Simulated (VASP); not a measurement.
# Bands of WTe₂ monolayer along high-symmetry lines, by element

WTe₂ monolayer, with a = 3.550 Å in the plane. Calculated in VASP with the PBE functional (a plane-wave cutoff of 340 eV and 9 × 9 × 1 k-points). The size of the dots shows how much of each state lies on each element, as shares of the weight projected on atoms.

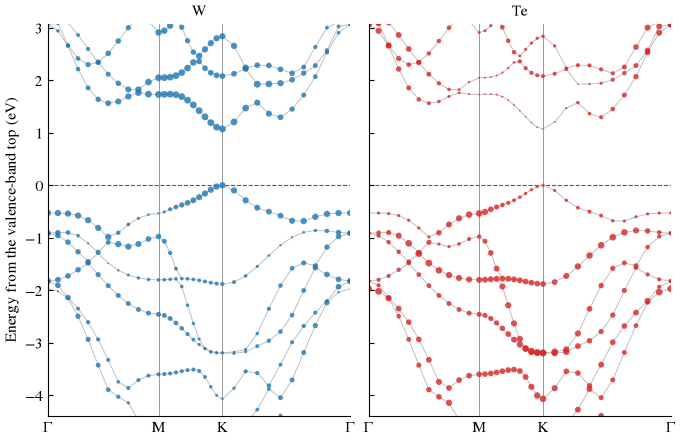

At the valence-band top, at K, 80 % of the weight lies on W and 20 % on Te. At the conduction-band bottom, at K, 96 % of the weight lies on W and 4 % on Te. Both band edges lie at K on this path. The gap is 1.07 eV and direct on this path, to within 0.01 eV. PBE as a rule gives too small a gap, so the measured one is probably larger. Spin–orbit coupling is left out.

Measured cost: 23 s on 8 MPI ranks of Intel Xeon Platinum 8559C (Emerald Rapids), shared host (VASP, SCF and bands, PBE, Te2W, 3 atoms, k-mesh 9×9×1, cutoff 340 eV).
